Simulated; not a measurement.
Pb: single-point calculation

The run: single-point calculation of Pb (slab, 3 atoms in the cell). Method and program: DFT, PBE, all-electron LAPW, scalar-relativistic, no spin polarisation.

It belongs to a series of runs on one base structure; here: no images along the normal, LAPW. Figures and captions count atoms from 1; the log counts them from 0 in places.

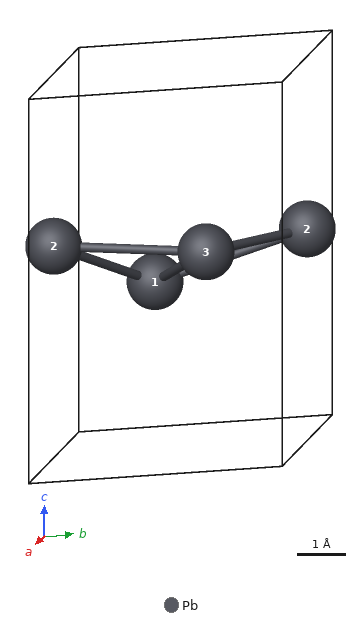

Figure 1. The input geometry (ball-and-stick view of the cell of the calculation, with the vacuum cut short, seen slightly off an axis; atoms are numbered from 1 in the order of the input). An atom can appear more than once, as a periodic image. Near neighbours in the periodic cell (some may lie outside the picture): Pb has 6 Pb at 3.27 to 3.50 Å.

## Input
```yaml
crystal:
  lattice:
    - [5.6565235105, 0.0, 0.0]
    - [-2.8282617552, 4.8986930572, 0.0]
    - [0.0, 0.0, 18.3093]
  atoms:
    - { symbol: Pb, position: [0.1666666667, 0.3333333333, 0.454238606] }
    - { symbol: Pb, position: [0.5, 1.0, 0.5228037116] }
    - { symbol: Pb, position: [0.8333333333, 0.6666666667, 0.5229576823] }
  periodic: [true, true, false]
kpoints:
  mp_grid: { grid: [8, 8, 1] }
scf:
  occupations: { method: fermi_dirac, width: 0.08 }
hamiltonian:
  xc: pbe
  pseudopotentials: { kind: all_electron, lapw: { basis_error: 0.001 } }
output:
  forces: true
  stress: true
  eigenvalues: true
```

Hardware: 1 thread of Arm Neoverse V1, 24 GiB of memory available, shared host.

Launch command:
```bash
dft run input.yaml --threads 1 --pin off --max-ram 3584MiB --backend cpu --events-out ev --progress --plain --runs-dir out
```

## Log
```
Warning: crystal.periodic: the lattice vector that does not repeat stood 0.000° off the slab's normal, 18.309 Å along it as the deck builds it. The run solves the slab on a vector along the normal, 26.316 Å long, with every atom where it was (on the deck's vector they left 17.05 Å outside them, and the widest stretch free of ions among them is 1.26 Å). A fractional position that the run reports is one of the run's cell, which starts as this one, and not of the deck's: it goes into a deck with that cell's vectors. The slab on that cell runs as it stands in a deck that lists each atom with its symbol and moment, types crystal.periodic and leaves out crystal.checkpoint, crystal.saddle_side, crystal.structure_sha256, crystal.space_group, crystal.setting, crystal.reduce_to_primitive, crystal.supercell, crystal.defects and each atom's wyckoff. Where those keys changed the vectors of the plane, lay the indices of each lattice_plane and lattice_line anew on these rows. Along the normal they count this vector already. An outside_sphere can name other atoms there (type this run's as sites). In the order of the run's atom list the slab is: crystal.lattice: [[5.6565235105, 0.0, 0.0], [-2.8282617552, 4.8986930572, 0.0], [0.0, -0.0, 26.31639636739918]]; position: [0.16666666669999997, 0.33333333330000003, 0.3160307662465011]; position: [0.5, 1.0000000000000002, 0.3637340714572878]; position: [0.8333333333, 0.6666666667000001, 0.3638411946248428];
crystal.periodic: the lattice vector that does not repeat stood 0.000° off the slab's normal, 18.309 Å along it as the deck builds it. The run solves the slab on a vector along the normal, 26.316 Å long, with every atom where it was (on the deck's vector they left 17.05 Å outside them, and the widest stretch free of ions among them is 1.26 Å). A fractional position that the run reports is one of the run's cell, which starts as this one, and not of the deck's: it goes into a deck with that cell's vectors. The slab on that cell runs as it stands in a deck that lists each atom with its symbol and moment, types crystal.periodic and leaves out crystal.checkpoint, crystal.saddle_side, crystal.structure_sha256, crystal.space_group, crystal.setting, crystal.reduce_to_primitive, crystal.supercell, crystal.defects and each atom's wyckoff. Where those keys changed the vectors of the plane, lay the indices of each lattice_plane and lattice_line anew on these rows. Along the normal they count this vector already. An outside_sphere can name other atoms there (type this run's as sites). In the order of the run's atom list the slab is: crystal.lattice: [[5.6565235105, 0.0, 0.0], [-2.8282617552, 4.8986930572, 0.0], [0.0, -0.0, 26.31639636739918]]; position: [0.16666666669999997, 0.33333333330000003, 0.3160307662465011]; position: [0.5, 1.0000000000000002, 0.3637340714572878]; position: [0.8333333333, 0.6666666667000001, 0.3638411946248428];
LAPW: plane waves up to 6.953 Å⁻¹, error target 1.0e-3 eV per atom; small_component_spin mean_spin; Pb in spheres of 1.633 Å, 36 of its electrons in bands, Dirac shells [] (how accurate: hamiltonian.pseudopotentials.lapw.basis_error, Limitations)
Engine: dft, aarch64-unknown-linux-gnu
Pseudopotentials: kind: all_electron
Pseudopotential: Pb, LAPW, valence charge 36, lapw/all_electron/scalar/gaussian/Pb, Koelling and Harmon's equation, gaussian nucleus
Functional definition: PBE
  parameter kappa = 0.804
  parameter beta = 0.06672455060314922
  exchange = pbe_x(kappa = kappa, mu = beta*pi^2/3)
  correlation = pbe_c(beta = beta)
Crystal: 3 atoms, lattice volume = 729.216 Å³
Basis set: ecut = 184.1651479066986 eV, 4175 PW (Γ), exchange–correlation at level 2
Bands: 65, of which v1, the nominal top of the filled ones, is band 54 counted from 1 (53 counted from 0)
Symmetry: 6 space group operations
Space group: P3m1 (ITA 156), of the structure as read, at distance tolerance 9.0e-5 Å
k-points: 10 of 64 (time reversal used)
Non-local potential: Pb, projectors of the file, none
Initial density: superposition of atomic densities (neutral atoms: chi_scale 0, normalization atom)
Initial wavefunctions: plane waves of lowest kinetic energy (no species holds an atomic orbital)
Functional: x = pbe(κ = 0.804, μ = 0.2195149727645171), c = pbe(β = 0.06672455060314922)
iter 1 solved again at ethr=4.17e-4 eV; its pass at ethr=1.00e-1 eV (dr2=4.50e-1 eV) is discarded
SCF iter   1: F=—  HF=-1704198.606769 eV  |F-HF|=—  |Δ(HF+E_count)|=         —  Δρ=3.76e-3  dr2=4.51e-1  ethr=4.17e-4  ⟨swp⟩=3.4  Hψ=3944  notcnv=0
preconditioner: auto → LDOS  [insulator: Δε(μ)=0.260 eV  Ē_g=17.235 eV  σ=0.080 eV  W_gap=0.65  n_scr=94 (ndim 8)  ℏωp=8.9 eV  f_vac=0.806  D(μ)=1.14/eV (n_scr^D=4)  ε∞_Penn≈1.3  β→1.0]
SCF iter   2: F=—  HF=-1704198.495323 eV  |F-HF|=—  |Δ(HF+E_count)|=   1.11e-1  Δρ=1.58e-3  dr2=1.16e-1  ethr=4.17e-4  ⟨swp⟩=3.0  Hψ=2146  notcnv=0
SCF iter   3: F=—  HF=-1704198.478923 eV  |F-HF|=—  |Δ(HF+E_count)|=   1.64e-2  Δρ=5.47e-4  dr2=2.20e-2  ethr=1.07e-4  ⟨swp⟩=3.0  Hψ=2067  notcnv=0
iter 4 solved again at ethr=3.93e-7 eV; its pass at ethr=2.04e-5 eV (dr2=4.25e-4 eV) is discarded
SCF iter   4: F=—  HF=-1704198.474414 eV  |F-HF|=—  |Δ(HF+E_count)|=         —  Δρ=1.38e-4  dr2=4.28e-4  ethr=3.93e-7  ⟨swp⟩=3.1  Hψ=3283  notcnv=0
the basis was enlarged: its passes take 126.1 KiB over the memory plan, 1 of 1 planned eigensolver slots
SCF iter   5: F=—  HF=-1704198.474326 eV  |F-HF|=—  |Δ(HF+E_count)|=   8.82e-5  Δρ=5.58e-5  dr2=7.06e-5  ethr=3.93e-7  ⟨swp⟩=3.0  Hψ=1973  notcnv=0
SCF iter   6: F=—  HF=-1704198.474310 eV  |F-HF|=—  |Δ(HF+E_count)|=   1.55e-5  Δρ=1.43e-5  dr2=2.64e-6  ethr=6.54e-8  ⟨swp⟩=2.9  Hψ=1945  notcnv=0
SCF iter   7: F=—  HF=-1704198.474311 eV  |F-HF|=—  |Δ(HF+E_count)|=   9.34e-7  Δρ=4.81e-6  dr2=1.85e-7  ethr=2.44e-9  ⟨swp⟩=3.0  Hψ=1974  notcnv=0
SCF iter   8: F=-1704198.474312 eV  HF=-1704198.474312 eV  |F-HF|=4.45e-8  |Δ(HF+E_count)|=   4.70e-7  Δρ=1.10e-6  dr2=1.32e-8  ethr=1.71e-10  ⟨swp⟩=3.0  Hψ=2004  notcnv=0
SCF 1 converged in 8 iterations: F = -1704198.474312 eV  dr2 = 1.32e-8
```

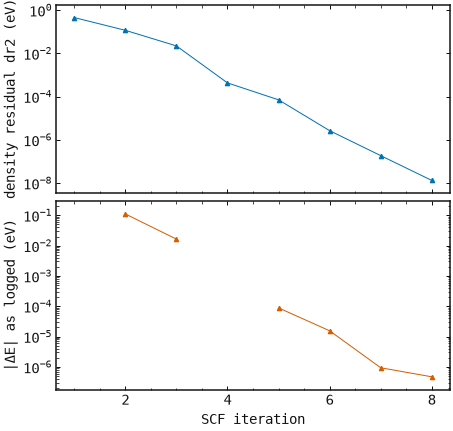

Figure 2. Convergence of the self-consistent field: density residual dr2 and size of the energy change against the SCF iteration. The residual falls at every step.

```
SCF converged after 8 iterations
Free energy (F): -1704198.474312 eV
Harris-Foulkes:  -1704198.474312 eV  (|F-HF|=4.45e-8)
Internal energy: -1704198.451672 eV  (E = F + TS)
E sigma→0 (E₀):  -1704198.462992 eV
Entropy (-TS):   -0.022639 eV (-7.546 meV/atom)
Fermi energy:    -3.954341 eV
--- Per-component energies (eV) ---
  E_band       = -8693.640880
  E_kinetic    = 1964905.812832
  E_xc         = -31738.092311
  E_electrostatic = -3637366.172193  (all electrons and nuclei)
  E_smearing   = -0.022639  (= −TS)
  E_closure    = 0.000000  (closes the sum)
  E_atoms      = -1704189.130055  (free atoms, spherical and without spin; not in F)
  Σ components = -1704198.474312   (vs F -1704198.474312, Δ=0.00e0)
  Basis errors (estimates in eV, not in F): energy 4.7e-4 per atom: plane waves 4.3e-4 (2.6e-4 summed), levels above the bands 1.3e-32, relativity 4.5e-8, radial functions 3.8e-5, core shells 1.2e-8; eigenvalues (radial functions only) 4.4e-7; not estimated: angular momenta, meshes, grids; target (lapw.basis_error) 1.0e-3; muffin-tin radii Pb 1.633 Å
--- Forces (eV/Å), atoms counted from 1 ---
  atom   1  Pb    -0.00000000    -0.00000000    -0.00586026
  atom   2  Pb    -0.00000000    -0.00000000     0.00670761
  atom   3  Pb     0.00000000     0.00000000    -0.00086366
  max |Σ_I F_I| component: 1.63e-5 eV/Å
--- 2D stress c σ (N/m, compression-positive) ---
       -1.270278       0.000000       0.000000
        0.000000      -1.270278       0.000000
        0.000000       0.000000       0.000000
  P = ½ c Tr σ = -1.2703 N/m
--- Band table (eV; the first three rows and the last of 10) ---
  k-point 0: bands = ["-143.6898", "-143.4481", "-143.4469", "-132.7442", "-132.7415", "-132.7415", "-132.7335", "-132.7335", "-132.7201", "-132.7201", "-132.4929", "-132.4917", "-132.4915", "-132.4915", "-132.4903", "-132.4903", "-132.4874", "-132.4874", "-132.4862", "-132.4862", "-132.4806", "-132.4806", "-132.4794", "-132.4794", "-85.5648", "-85.4987", "-85.4987", "-85.3005", "-85.2992", "-85.2699", "-85.2699", "-85.2661", "-85.2661", "-21.0235", "-21.0235", "-21.0195", "-20.9850", "-20.9850", "-20.8706", "-20.8103", "-20.8103", "-20.7575", "-20.7575", "-20.6920", "-20.6920", "-20.6712", "-20.6576", "-20.6576", "-14.1573", "-11.0143", "-9.9692", "-4.8794", "-4.8794", "-4.8074", "-4.4337", "-4.4337", "-3.1749", "-1.3073", "-0.4879", "-0.2593", "0.5128", "0.7982", "0.7982", "0.8386", "1.6764"]
  k-point 1: bands = ["-143.6898", "-143.4481", "-143.4469", "-132.7442", "-132.7415", "-132.7415", "-132.7335", "-132.7335", "-132.7201", "-132.7201", "-132.4929", "-132.4917", "-132.4915", "-132.4915", "-132.4903", "-132.4903", "-132.4874", "-132.4874", "-132.4862", "-132.4862", "-132.4806", "-132.4806", "-132.4794", "-132.4794", "-85.5648", "-85.4987", "-85.4987", "-85.3005", "-85.2993", "-85.2699", "-85.2698", "-85.2662", "-85.2661", "-21.0304", "-21.0243", "-21.0203", "-20.9833", "-20.9789", "-20.8611", "-20.8213", "-20.8210", "-20.7678", "-20.7671", "-20.6909", "-20.6871", "-20.6705", "-20.6471", "-20.6403", "-14.0616", "-11.0845", "-10.1846", "-5.4466", "-5.4234", "-4.6219", "-3.7138", "-3.3575", "-3.1957", "-1.5617", "-0.6572", "-0.1623", "0.3998", "0.6337", "0.9202", "1.0578", "1.8759"]
  k-point 2: bands = ["-143.6898", "-143.4481", "-143.4469", "-132.7442", "-132.7415", "-132.7415", "-132.7335", "-132.7335", "-132.7201", "-132.7201", "-132.4929", "-132.4917", "-132.4915", "-132.4915", "-132.4903", "-132.4903", "-132.4874", "-132.4874", "-132.4862", "-132.4862", "-132.4806", "-132.4806", "-132.4794", "-132.4794", "-85.5648", "-85.4987", "-85.4987", "-85.3005", "-85.2993", "-85.2700", "-85.2695", "-85.2665", "-85.2661", "-21.0398", "-21.0263", "-21.0231", "-20.9789", "-20.9706", "-20.8442", "-20.8428", "-20.8425", "-20.7866", "-20.7750", "-20.6946", "-20.6788", "-20.6753", "-20.6224", "-20.6063", "-13.7758", "-11.3517", "-10.6437", "-6.0013", "-5.5902", "-4.0776", "-3.3331", "-2.7369", "-2.2587", "-1.6712", "-0.7885", "0.1312", "0.3904", "0.5674", "1.2020", "1.3660", "2.0216"]
  k-point 9: bands = ["-143.6898", "-143.4481", "-143.4469", "-132.7442", "-132.7415", "-132.7415", "-132.7335", "-132.7335", "-132.7201", "-132.7201", "-132.4929", "-132.4917", "-132.4915", "-132.4915", "-132.4903", "-132.4903", "-132.4874", "-132.4874", "-132.4862", "-132.4862", "-132.4806", "-132.4806", "-132.4794", "-132.4794", "-85.5648", "-85.4987", "-85.4987", "-85.3005", "-85.2993", "-85.2701", "-85.2687", "-85.2673", "-85.2659", "-21.0417", "-21.0151", "-21.0138", "-20.9909", "-20.9871", "-20.9227", "-20.8219", "-20.8211", "-20.8005", "-20.7522", "-20.7300", "-20.6776", "-20.6516", "-20.6245", "-20.5494", "-12.4346", "-12.4029", "-11.7956", "-5.7798", "-4.6928", "-4.5145", "-3.3903", "-2.6763", "-2.2937", "-0.0754", "-0.0235", "0.6116", "1.2832", "1.2852", "1.5644", "1.5655", "1.8937"]
  the weakly bound empty levels are not read free of the cell's end (augmented_plane_waves)
```

## Summary

```json
{"quantity": "outcome", "value": "converged"}
{"quantity": "electrons in bands (core shells apart)", "value": "108"}
{"quantity": "free energy", "value": "−1704198.4743 eV"}
{"quantity": "Fermi energy", "value": "−3.954 eV"}
{"quantity": "largest force (length of the vector)", "value": "0.007 eV/Å"}
{"quantity": "wall time", "value": "2.2 min"}
{"quantity": "peak memory", "value": "1.1 GiB"}
```

## Remarks

Spin–orbit coupling is left out, which matters for Pb.
